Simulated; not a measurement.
## Run report: CoRu2, single-point calculation

CoRu2 (P6₃/mmc, 6 atoms in the cell), computed with DFT, PBE, plane waves, PAW, spin-polarised.

The structure was made by a generator, so it may or may not be a known phase. The run did not end well. Figures and captions count atoms from 1; the log counts them from 0 in places.

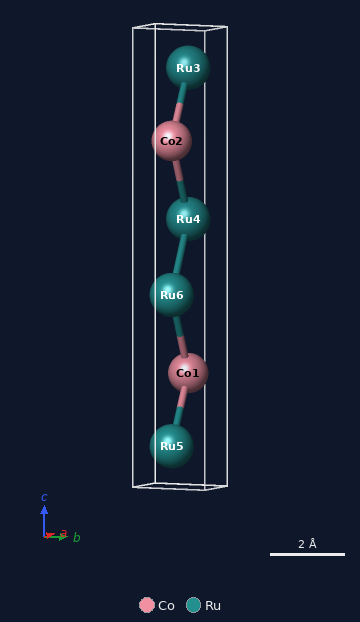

Fig. 1: The structure (ball-and-stick view of the cell of the calculation, seen at an oblique angle; atoms are numbered from 1 in the order of the input). Near neighbours in the crystal (not all of them lie inside the picture): Co has 6 Co at 2.68 Å and 6 Ru at 2.57 Å; Ru has 3 Co at 2.57 Å and 9 Ru at 2.63 to 2.68 Å.

Input
```yaml
crystal:
  lattice:
    - [2.6809501198, 0.0, 0.0]
    - [-1.3404750599, 2.3217709101, 0.0]
    - [0.0, 0.0, 12.4390419455]
  atoms:
    - { symbol: Co, position: [0.3333333333, 0.6666666667, 0.25], spin: 1.39 }
    - { symbol: Co, position: [0.6666666667, 0.3333333333, 0.75], spin: 1.39 }
    - { symbol: Ru, position: [0.3333333333, 0.6666666667, 0.9147271251] }
    - { symbol: Ru, position: [0.3333333333, 0.6666666667, 0.5852728749] }
    - { symbol: Ru, position: [0.6666666667, 0.3333333333, 0.0852728749] }
    - { symbol: Ru, position: [0.6666666667, 0.3333333333, 0.4147271251] }
basis:
  ecutwfc: 420
kpoints:
  mp_grid: { grid: [18, 18, 4] }
hamiltonian:
  xc: pbe
scf:
  occupations: { method: gaussian, width: 0.1 }
  max_iter: 3
output:
  forces: true
  eigenvalues: true
  stress: true
magnetization:
  spin_polarized: true
```

Machine: 1 thread of Arm Neoverse V1, 24 GiB of memory available, shared host.

Run as:
```bash
dft run input.yaml --threads 1 --pin off --max-ram 2560MiB --backend cpu --events-out ev --progress --plain --runs-dir out
```

Log
```
Engine: dft, aarch64-unknown-linux-gnu
Pseudopotentials: kind: paw
Pseudopotential: Co, paw, valence charge 17, recommended cutoff 420 eV (normal), Co.paw
Pseudopotential: Ru, paw, valence charge 16, recommended cutoff 420 eV (normal), Ru.paw
Functional definition: PBE
  parameter kappa = 0.804
  parameter beta = 0.06672455060314922
  exchange = pbe_x(kappa = kappa, mu = beta*pi^2/3)
  correlation = pbe_c(beta = beta)
Crystal: 6 atoms, lattice volume = 77.427 Å³
Basis set: ecut = 420 eV, 1547 PW (Γ), exchange–correlation on 36×36×180 points (8 copies of the dense FFT grid, shifted against one another)
Bands: 61, of which v1, the nominal top of the filled ones, is band 49 counted from 1 (48 counted from 0)
Symmetry: 24 space group operations
Space group: P63/mmc (ITA 194), of the structure as read, at distance tolerance 4.3e-5 Å
Magnetic group: BNS 194.263 (UNI 1493), of the structure as read, at distance tolerance 4.3e-5 Å
k-points: 111 of 1296
Non-local potential: Co, projectors of the file, l = 0: 3, l = 1: 2, l = 2: 3, l = 3: 1
Non-local potential: Ru, projectors of the file, l = 0: 3, l = 1: 2, l = 2: 2, l = 3: 1
PAW form: soft (Blöchl's): semilocal exchange-correlation on the pseudo side does not see the compensation charge
PAW one-centre angular grid: Co, 590 points (default); XC on 64 Gauss nodes
PAW one-centre angular grid: Ru, 590 points (default); XC on 64 Gauss nodes
Initial density: superposition of atomic densities (chi_scale 0.1, normalization cell)
Starting moments: Σ|m| = 2.78 μB on 2 of 6 sites
Initial wavefunctions: pseudopotential atomic-orbital guess
Functional: x = pbe(κ = 0.804, μ = 0.2195149727645171), c = pbe(β = 0.06672455060314922)
SCF iter   1: F=—  HF=-33767.674676 eV  |F-HF|=—  |Δ(HF+E_count)|=         —  Δρ=6.23e-2 (↑6.23e-2 ↓6.22e-2)  dr2=1.54e1  dr2_m=7.96e-2  M=2.097 μB ∫|m|=2.435 μB  β_m=0.30  ethr=3.10e-3  ⟨swp⟩=5.5  Hψ=117409  notcnv=0
Mixer restart at iter 1: flushing history
preconditioner: auto → Kerker (q_TF=auto, 2.838 Å⁻¹)  [metal: Δε(μ)=0.003 eV  Ē_g=5.968 eV  σ=0.100 eV  W_gap=0.02  n_scr=28 (ndim 8)  ℏωp=29.8 eV  f_vac=0.000  D(μ)=5.12/eV (n_scr^D=66)]
spin=Collinear: Kerker preconditioning applied to the charge; magnetization (m = ρ↑ − ρ↓) channel mixes plain (no charge-response kernel on spin).
SCF iter   2: F=—  HF=-33766.546234 eV  |F-HF|=—  |Δ(HF+E_count)|=    1.13e0  Δρ=4.11e-2 (↑3.99e-2 ↓4.11e-2)  dr2=7.49e0  dr2_m=2.87e-2  M=2.118 μB ∫|m|=2.486 μB  β_m=0.57  ethr=3.10e-3  ⟨swp⟩=5.6  Hψ=90860  notcnv=0
SCF iter   3: F=—  HF=-33766.530742 eV  |F-HF|=—  |Δ(HF+E_count)|=   1.55e-2  Δρ=1.50e-2 (↑1.09e-2 ↓1.50e-2)  dr2=2.45e-1  dr2_m=7.76e-3  M=2.203 μB ∫|m|=2.634 μB  β_m=0.58  ethr=3.10e-3  ⟨swp⟩=7.5  Hψ=100321  notcnv=0
Error: did not converge after 3 iterations: dr2 = 2.45e-1 (threshold 1.00e-7), under the density mixer `msr1`, which `scf.mixing.algorithm: auto` chose by the deck's other keys (type `scf.mixing.algorithm: msr1` to keep it); raise `scf.max_iter`, which need not help a stalled SCF, or adjust the mixing (`scf.mixing`) or, under a smearing, its width (`scf.occupations.width`, in either direction: another width is another result); this SCF holds its density and magnetisation to the symmetry operations that it keeps, and cannot end on a state that breaks one of them: if the state sought breaks one, re-run with `crystal.symmetry.detect: false`, without `crystal.symmetry.time_reversal: true`, on a non-collinear deck whose state breaks time reversal, with `crystal.symmetry.time_reversal: false` beside it (there exact exchange or a DFT+U term alone can polarise the run; a magnetic state wants starting moments), where the deck allows it (that run may end on another state, and need not converge either); the iterations of this SCF solved its open shells (`scf.mixing.spin_hold`): under `scf.lower_state_search: off` none does, but the run then seeks no lower state either and can end higher; this run sums exchange and correlation on more points than the dense box has (`basis.xc_grid`), where a deck that converges on the dense box may not converge: try another level (where the key is left out runs that use forces, runs that use the stress, dielectric runs by a finite field, finite-displacement phonons, runs of phonons.displacement_patterns under a GGA or a meta-GGA, phonons by method: dfpt, dielectric runs by the response, runs on support functions, runs on PAW files under a meta-GGA or a hybrid on one, runs at kind: all_electron or under a hybrid on a GGA, runs under a text's formulas of a gradient, and runs on PAW files that evaluate rPW86 or Becke's exchange or LYP's correlation can take a finer level, which can go by the root key accuracy; a number is taken as typed), or, where it is served, `1`, the dense box, on which forces and the stress change with where the atoms sit on the grid; a lower level also moves a field's Born charges, by the response (dielectric, § Limitations, in the input reference) or by a finite field; under a meta-GGA, try another mixer (`scf.mixing.algorithm: anderson` or `broyden`); mind that the stability of the state on which such a run converges can go unchecked at the default of `scf.lower_state_search`; see `basis.xc_grid`, Limitations — the other mixer that `auto` picks from is left to try (`scf.mixing.algorithm: broyden`); it can need more iterations, either can converge an SCF that the other leaves open, and the two can end on different states; the input reference at `scf.mixing.algorithm` says more, and from which start to try it
```

What the run reported

```csv
quantity,value
outcome,not converged
space group (tolerance 0.01 Å),P6₃/mmc (194)
wall time,63 s
peak memory,0.84 GiB
```

What went wrong

A setting was made wrong on purpose: too few SCF iterations. The cap is below what the field needs. The run did not converge: “did not converge after 3 iterations: dr2 = 2.45e-1 (threshold 1.00e-7), under the density mixer `msr1`, which `scf.mixing.algorithm: auto` chose by the deck's other keys (type `scf.mixing.algorithm: msr1` to keep it) …” Its last values are not results.
